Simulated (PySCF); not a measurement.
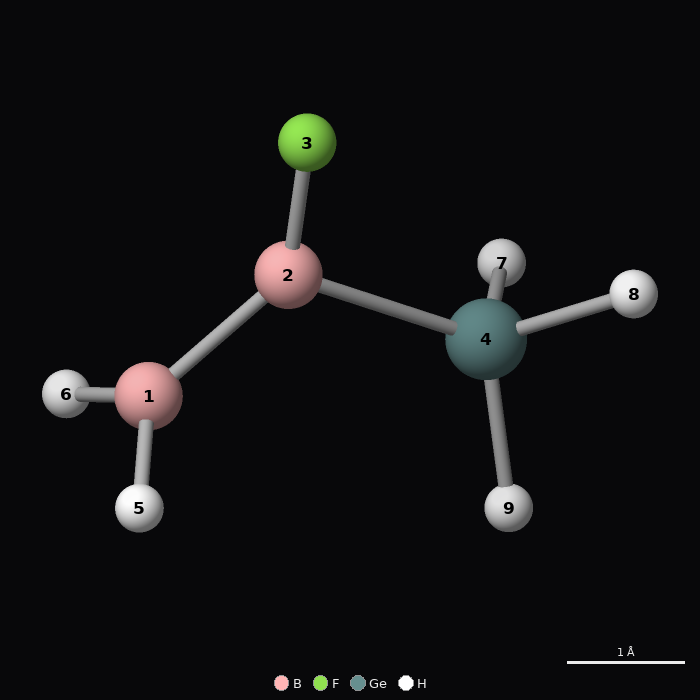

Numbered structure. The geometry was computed by an optimisation with GFN2-xTB. No frequency run is at hand to confirm it as a minimum.

Estimate the angles B2–B1–H5, B2–B1–H6, B1–B2–F3, B1–B2–Ge4, F3–B2–Ge4, B2–Ge4–H7, B2–Ge4–H8, B2–Ge4–H9.

| angle | degrees |
| --- | --- |
| B2–B1–H5 | 121.6 |
| B2–B1–H6 | 122.1 |
| B1–B2–F3 | 135.0 |
| B1–B2–Ge4 | 112.8 |
| F3–B2–Ge4 | 112.2 |
| B2–Ge4–H7 | 113.8 |
| B2–Ge4–H8 | 113.1 |
| B2–Ge4–H9 | 118.3 |

Timing: the TDDFT CAM-B3LYP/def2-SVPD run behind this (9 atoms in its input) took 14 s of wall time on one thread of Arm Neoverse V2, with a peak memory of 0.56 GiB. The host was shared, so the time is rough.
